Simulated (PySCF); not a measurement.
**Geometry relaxation of GeH$_{2}$O**

The run: geometry relaxation of GeH$_{2}$O. Method and program: RKS PBE0-D4/def2-TZVP, density fitting (PySCF 2.14.0).

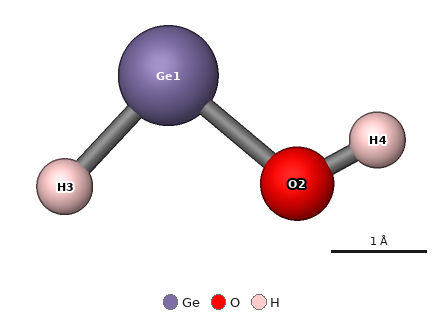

Figure 1. The starting structure (ball-and-stick view, seen at an oblique angle; atoms are numbered from 1 in the order of the input). Sticks mark near contacts. Bond lengths as drawn: Ge–H 1.60 Å, Ge–O 1.79 Å and H–O 0.96 Å.

Input file
```python
import json, numpy as np
from pyscf import gto, scf, dft, mp, cc
EV, BOHR = 27.211386245988, 0.529177210903
mol = gto.M(atom="""
Ge -0.300768 0.070349 1.036293
O 0.363367 -1.434696 0.322503
H -1.637750 -0.014427 0.162397
H 1.227344 -1.643087 0.688054
""", basis="def2-tzvp", charge=0, spin=0, max_memory=7225, verbose=0)
def mean_field(mol, dm=None):
    mf = dft.RKS(mol, xc="pbe0").density_fit()
    mf.conv_tol = 1e-9; mf.grids.level = 4
    mf.kernel(dm0=dm)
    if not mf.converged: mf = mf.newton().run(mf.mo_coeff, mf.mo_occ)
    assert mf.converged
    return mf
def d4(mol):
    from pyscf.dispersion.dftd4 import DFTD4Dispersion
    real = gto.M(atom=[(mol.atom_pure_symbol(i), mol.atom_coord(i)) for i in range(4)], unit='B', charge=mol.charge, spin=None, basis='def2-svp', verbose=0)
    r = DFTD4Dispersion(real, xc="pbe0", atm=True).get_dispersion(grad=True); return r["energy"], r["gradient"]
def energy_and_gradient(mol, dm=None):
    mf = mean_field(mol, dm); e, g = d4(mol)
    return mf, (mf.e_tot + e) * EV, (mf.nuc_grad_method().kernel()[:4] + g) * EV / BOHR
out = {}
# rational-function steps on a BFGS-updated Hessian; the first Hessian (eV/A^2) comes from GFN2-xTB
H = np.load("h0.npy"); x = mol.atom_coords(unit="A").ravel(); dm = old = None; trust = 0.2; steps = []
for it in range(90):
    mol.set_geom_(x.reshape(-1, 3), unit="A"); mf, e, g = energy_and_gradient(mol, dm); g = g.ravel(); dm = mf.make_rdm1()
    print(f"relax step {it + 1}: E = {e:.6f} eV, largest force component {abs(g).max():.4f} eV/A", flush=True); steps.append([e, x.reshape(-1, 3).tolist(), (-g).reshape(-1, 3).tolist()])
    if abs(g).max() < 0.008: out['converged'] = True; break
    if old is not None:
        s, z = x - old[0], g - old[1]
        if s @ z > 1e-8: H = H + np.outer(z, z) / (s @ z) - np.outer(H @ s, H @ s) / (s @ H @ s)
        trust = max(0.03, trust / 2) if e > old[2] + 1e-4 else min(0.35, trust * 1.3)
    w, V = np.linalg.eigh(H); w = np.maximum(abs(w), 0.08); f = V.T @ g; M = np.diag(np.append(w, 0.0)); M[-1, :-1] = M[:-1, -1] = f
    dx = V @ (-f / (w - np.linalg.eigvalsh(M)[0])); big = np.linalg.norm(dx.reshape(-1, 3), axis=1).max(); dx *= min(1, trust / big)
    old = (x, g, e); x = x + dx
out.update(energy=e, forces=steps[-1][2], positions=steps[-1][1], steps=steps)
out['s2'] = mf.spin_square()[0]; out['nelec'] = mol.nelec
print(f"Total energy {out['energy']:.6f} eV, <S^2> {out['s2']:.4f}")
json.dump(out, open("out.json", "w"), default=float)
```

Machine: 4 threads of Oxide Virtual Turin-like, 27 GiB of memory available, shared host.

Run as:
```bash
OMP_NUM_THREADS=4 python run.py
```

The program's output
```
relax step 1: E = -58589.164096 eV, largest force component 0.0615 eV/A
relax step 2: E = -58589.164221 eV, largest force component 0.0523 eV/A
relax step 3: E = -58589.164326 eV, largest force component 0.0037 eV/A
```

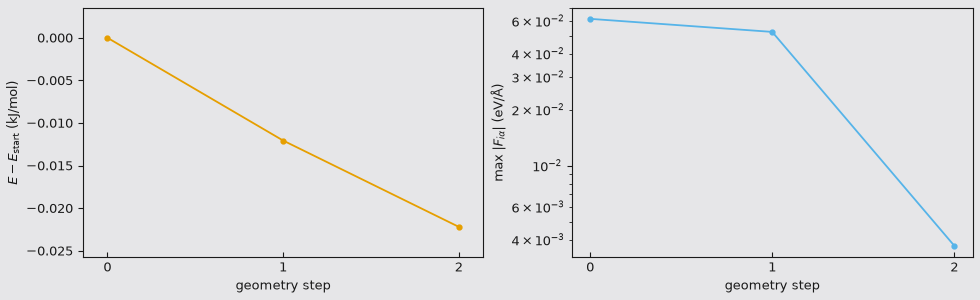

Figure 2. Progress of the relaxation, step by step (the first geometry is step 0 here and step 1 in the log). Over 2 geometry steps the energy falls by 0.02 kJ/mol. Largest force component: 0.061 eV/Å at the start, 0.0037 eV/Å at the end. The largest move after the best rigid fit is that of H3, 0.006 Å. Largest moves by element: H 0.006 Å, O 0.005 Å, Ge 0.003 Å. (Atoms are counted from 1 in the order of the input.)

```
Total energy -58589.164326 eV, <S^2> 0.0000
```

Trajectory as extended XYZ (Å, eV, eV/Å), 3 frames, from step=1 to step=3
```
4
Properties=species:S:1:pos:R:3:forces:R:3 step=1 energy=-58589.16410
Ge   -0.3008    0.0703    1.0363    0.0333  -0.0359  -0.0080
O     0.3634   -1.4347    0.3225   -0.0548   0.0615   0.0075
H    -1.6378   -0.0144    0.1624    0.0099  -0.0210  -0.0072
H     1.2273   -1.6431    0.6881    0.0123  -0.0047   0.0080
4
Properties=species:S:1:pos:R:3:forces:R:3 step=2 energy=-58589.16422
Ge   -0.2980    0.0723    1.0394   -0.0153   0.0412   0.0220
O     0.3627   -1.4275    0.3241    0.0339  -0.0523  -0.0169
H    -1.6300   -0.0233    0.1612   -0.0144   0.0086  -0.0031
H     1.2260   -1.6433    0.6880   -0.0036   0.0025  -0.0017
4
Properties=species:S:1:pos:R:3:forces:R:3 step=3 energy=-58589.16433
Ge   -0.2981    0.0715    1.0399   -0.0002  -0.0037  -0.0027
O     0.3662   -1.4294    0.3239    0.0000   0.0026   0.0023
H    -1.6312   -0.0219    0.1612    0.0008   0.0009   0.0009
H     1.2294   -1.6420    0.6897    0.0001   0.0002  -0.0003
```

Key numbers

- outcome: converged
- total energy: −58589.1643 eV
- largest force (length of the vector) at the end: 0.005 eV/Å
- wall time: 9.9 s (CPU time 32 s)
- peak memory: 0.9 GiB
